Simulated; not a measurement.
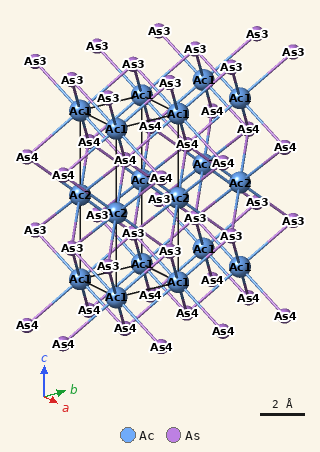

This is the input geometry for a relaxation of a crystal of AcAs (built on the NiAs type) (coarse preliminary run). Style: ball-and-stick. Shown: the cell of the calculation, repeated 1 × 2 × 1 with one cell outlined, slightly off an axis.

Case: volume 35.550 Å^3/atom.

All numbers below come from an electronic-structure code, DFT PBEsol, scalar-relativistic, plane waves, PAW.

The input:
```yaml
crystal:
  lattice:
    - [4.5576187739, 0.0, 0.0]
    - [-2.278809387, 3.9470136389, 0.0]
    - [0.0, 0.0, 7.9047557084]
  atoms:
    - { symbol: Ac, position: [0.0, 0.0, 0.0] }
    - { symbol: Ac, position: [0.0, 0.0, 0.5] }
    - { symbol: As, position: [0.3333333333, 0.6666666667, 0.25] }
    - { symbol: As, position: [0.6666666667, 0.3333333333, 0.75] }
basis:
  ecutwfc: 600
  ecutrho_ratio: 5
kpoints:
  mp_grid: { grid: [4, 4, 4] }
hamiltonian:
  xc: pbesol
scf:
  occupations: { method: gaussian, width: 0.05 }
output:
  forces: true
  stress: true
  eigenvalues: true
relax:
  f_tol: 0.04
  max_steps: 40
  cell: { stress_tol: 0.4, fix: [volume] }
```

Launched with:
```bash
dft run input.yaml --threads 4 --pin off --max-ram 4096MiB --backend cpu --events-out ev --progress --plain --runs-dir out
```

What does the optimiser find from here?

The energy falls by 0.5 meV per atom in 2 accepted moves (3 points after the start). All forces vanish by symmetry, so only the cell relaxes. Pressure: −3.97 GPa at the start and −4.01 GPa at the end. The SCF was repeated once at an unchanged geometry on a basis and grid sized afresh for the cell, which shifted the energy by less than 0.05 meV per atom at most. No atom moves by more than 0.005 Å relative to the cell. The drawn cell changes at constant volume: a = b 4.558 → 4.545 Å (−0.3 %), c 7.905 → 7.949 Å (+0.6 %). The space group stays P6_3/mmc (No. 194).

Step by step:

| step | E − E(0), meV/atom | pressure, GPa | note |
| --- | --- | --- | --- |
| 0 | 0.00 | -3.97 |  |
| 1 | -0.01 | -4.06 |  |
| 2 | -0.46 | -4.01 |  |
| 3 | -0.46 | -4.01 | same geometry, new basis |

The structure at the end:

```
CELL_PARAMETERS angstrom
4.54495 0.00000 0.00000
-2.27248 3.93604 0.00000
0.00000 0.00000 7.94888
ATOMIC_POSITIONS crystal
Ac 0.00000 0.00000 0.00000
Ac 0.00000 0.00000 0.50000
As 0.33333 0.66667 0.25000
As 0.66667 0.33333 0.75000
```

Cost: a run of the PBEsol fixed-volume relaxation behind this (4 atoms in its input) took 22 s on 4 threads of Arm Neoverse N1, with a peak memory of 0.88 GiB. The host was shared with other jobs. The program was a development build.
